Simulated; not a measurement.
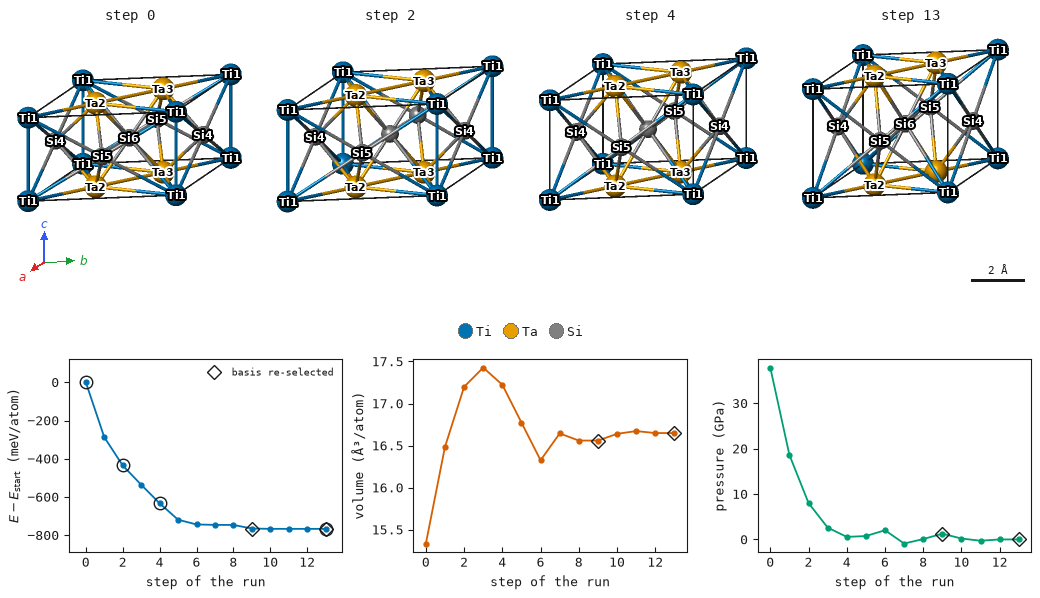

Frames of a relaxation of solid Ta2TiSi3 (a generated structure, set up in P6/mmm) (coarse preliminary run), marked on the history of the run. The picture is a ball-and-stick view of the cell of the calculation, seen slightly off an axis.

Computed with DFT PBE, scalar-relativistic, plane waves, PAW. Set-up: plane-wave cutoff 420 eV; k-point mesh 6 × 6 × 6; occupations gaussian; smearing width 0.1 eV; no spin polarisation; cell and atoms relaxed; force threshold 0.04 eV/Å; at most 70 steps.

What happens along the run?

Answer. The atoms keep their places relative to the cell (all moves are under 0.005 Å). The volume changes by +8.6 %, with a = b 5.681 → 5.186 Å (−8.7 %), c 3.292 → 4.289 Å (+30.3 %). Near-neighbour distances that change, for instance: Ti1–Ti1 3.292 → 4.289 Å, Ta2–Ta2 3.292 → 4.289 Å, Ta2–Si4 2.323 → 2.615 Å, Ta2–Ta3 3.280 → 2.994 Å. The space group stays P6/mmm (No. 191). The energy falls by 767 meV per atom in 11 accepted moves (13 points after the start). All forces vanish by symmetry, so only the cell relaxes. Pressure: 37.85 GPa at the start and 0.01 GPa at the end. The SCF was repeated twice at an unchanged geometry on a basis and grid sized afresh for the cell, which shifted the energy by 18.8 meV per atom at most. Cost: 81 s on 1 thread of Arm Neoverse V1 (shared host), peak memory 0.41 GiB. Energy changes below include the shifts from bases selected anew. From step 0 to 2: volume +12.1 %, energy −435 meV per atom. From step 2 to 4: volume +0.1 %, energy −198 meV per atom. From step 4 to 13: volume −3.3 %, energy −134 meV per atom.

| step | E − E(0), meV/atom | pressure, GPa | volume, Å³/atom | note |
| --- | --- | --- | --- | --- |
| 0 | 0.00 | 37.85 | 15.335 |  |
| 1 | -287.14 | 18.62 | 16.486 |  |
| 2 | -435.17 | 8.03 | 17.198 |  |
| 3 | -536.00 | 2.62 | 17.427 |  |
| 4 | -632.98 | 0.57 | 17.223 |  |
| 5 | -719.06 | 0.75 | 16.773 |  |
| 6 | -743.92 | 2.03 | 16.325 |  |
| 7 | -746.04 | -0.90 | 16.644 |  |
| 8 | -746.38 | 0.09 | 16.559 |  |
| 9 | -765.15 | 1.28 | 16.559 | same geometry, new basis |
| 10 | -766.85 | 0.21 | 16.639 |  |
| 11 | -766.88 | -0.28 | 16.672 |  |
| 12 | -766.96 | 0.01 | 16.649 |  |
| 13 | -766.99 | 0.01 | 16.649 | same geometry, new basis |
